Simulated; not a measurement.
# MoS₃: crystal structure

MoS₃ (space group I4/mcm, No. 140), a = 6.565 Å and c = 9.263 Å. The picture shows the structure after relaxing cell and atoms with PBEsol.

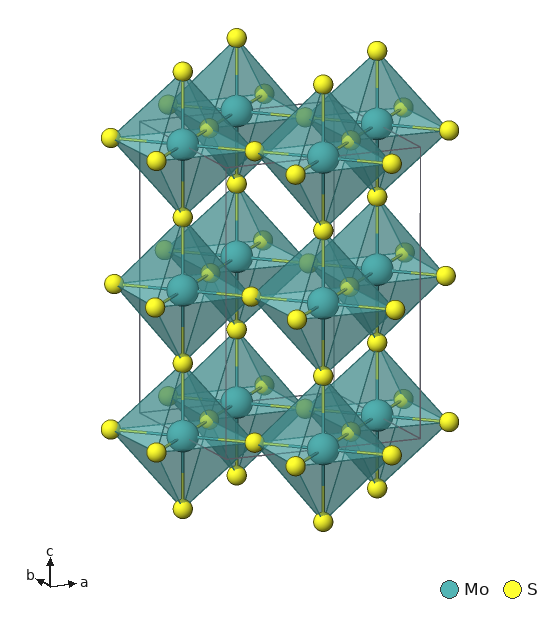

The Mo atoms sit inside the shaded polyhedra. The frame is the conventional cell. Atoms beyond the cell are drawn where they complete the neighbours of those inside.

Around each Mo lie six S, at the corners of an octahedron, 2.27–2.38 Å away. The MoS₆ octahedra share corners with one another. Each S is bound to two Mo. Taken together, the bonds run through the whole crystal in three dimensions.

With 4 formula units in a cell of 399.2 Å³ the density is 3.20 g/cm³. The structure was constructed for the calculation and doesn't come from an experiment.

The run (cell relaxation, PBEsol, MoS3, 8 atoms, k-mesh 8×8×8, cutoff 1088.5 eV) took 1.8 min on 4 threads of Arm Neoverse V2, shared host.
